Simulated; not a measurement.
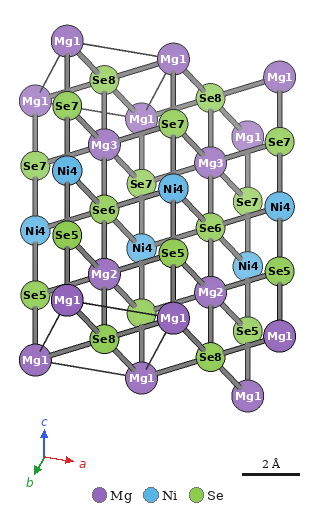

Starting structure of solid Mg3NiSe4 (a generated structure, set up in P4/mmm) (coarse preliminary run). Style: ball-and-stick. Shown: the cell of the calculation, repeated 2 × 1 × 1 with one cell outlined, from a free direction.

Level of theory: DFT PBE, scalar-relativistic, plane waves, PAW.

Input file:
```yaml
crystal:
  lattice:
    - [3.9481224, 0.0, 0.0]
    - [0.0, 3.9481224, 0.0]
    - [0.0, 0.0, 11.16697649]
  atoms:
    - { symbol: Mg, position: [0.0, 0.0, 0.0] }
    - { symbol: Mg, position: [0.5, 0.5, 0.25] }
    - { symbol: Mg, position: [0.5, 0.5, 0.75] }
    - { symbol: Ni, position: [0.0, 0.0, 0.5], spin: 2.0 }
    - { symbol: Se, position: [0.0, 0.0, 0.25] }
    - { symbol: Se, position: [0.5, 0.5, 0.5] }
    - { symbol: Se, position: [0.0, 0.0, 0.75] }
    - { symbol: Se, position: [0.5, 0.5, 0.0] }
basis:
  ecutwfc: 420
kpoints:
  mp_grid: { grid: [4, 4, 2] }
hamiltonian:
  xc: pbe
scf:
  occupations: { method: gaussian, width: 0.1 }
  lower_state_search: "off"
output:
  forces: true
  stress: true
  eigenvalues: true
  populations: true
magnetization:
  spin_polarized: true
relax:
  adjacent_minimum: "off"
  f_tol: 0.04
  max_steps: 70
  cell: { stress_tol: 0.4 }
```

Command:
```bash
dft run input.yaml --threads 1 --pin off --max-ram 2560MiB --backend cpu --events-out ev --progress --plain --runs-dir out
```

Predict the outcome.

Answer. The energy falls by 0.425 eV per cell of the calculation in 3 accepted moves (4 points after the start). Largest force component: 0.49 eV/Å at the start, 0.036 eV/Å at the end. Pressure: −5.19 GPa at the start and 0.00 GPa at the end. The SCF was repeated once at an unchanged geometry on a basis and grid sized afresh for the cell, which shifted the energy by 1.6 meV per cell of the calculation at most. The largest moves relative to the cell, 0.18 Å, are those of Se5 and Se7. Se5 goes along +c. Largest moves by element: Se 0.18 Å, Mg 0.07 Å. Ni stays in place. Cell: a = b 3.948 → 3.827 Å (−3.1 %), c 11.167 → 10.707 Å (−4.1 %). Volume −9.9 %. Some distances before and after: Ni4–Se5 2.792 → 2.495 Å, Mg2–Se6 2.792 → 2.609 Å, Mg1–Se8 2.792 → 2.706 Å, Ni4–Se6 2.792 → 2.706 Å. Bond angles that change, for instance: Mg2–Se5–Mg2 180.0° → 175.2°, Se5–Mg2–Se5 180.0° → 175.2°, Se5–Mg2–Se6 90.0° → 87.6°. The space group stays P4/mmm (No. 123). The run may lie on a higher electronic state than the lowest, so the end point isn't shown to be the ground-state structure. Cost: 5.2 min on 1 thread of Intel(R) Xeon(R) Processor @ 2.70GHz, on a shared host, peak memory 1 GiB.

History of the run:

| step | E − E(0), meV/atom | largest force component, eV/Å | pressure, GPa | volume, Å³/atom | note |
| --- | --- | --- | --- | --- | --- |
| 0 | 0.00 | 0.4934 | -5.19 | 21.758 |  |
| 1 | -44.47 | 0.1152 | 3.12 | 18.761 |  |
| 2 | -52.85 | 0.0746 | -0.43 | 19.717 |  |
| 3 | -53.39 | 0.0360 | 0.00 | 19.603 |  |
| 4 | -53.18 | 0.0357 | 0.00 | 19.603 | same geometry, new basis |

The structure at the end:

```
CELL_PARAMETERS angstrom
3.82717 0.00000 0.00000
0.00000 3.82717 0.00000
0.00000 0.00000 10.70685
ATOMIC_POSITIONS crystal
Mg 0.00000 0.00000 0.00000
Mg 0.50000 0.50000 0.25630
Mg 0.50000 0.50000 0.74370
Ni 0.00000 0.00000 0.50000
Se 0.00000 0.00000 0.26693
Se 0.50000 0.50000 0.50000
Se 0.00000 0.00000 0.73307
Se 0.50000 0.50000 0.00000
```

After the run, drawn alike:

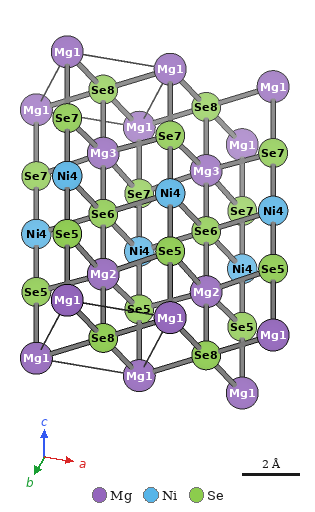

Limits of the set-up: the k-point mesh is coarse for a cell with partly filled bands.
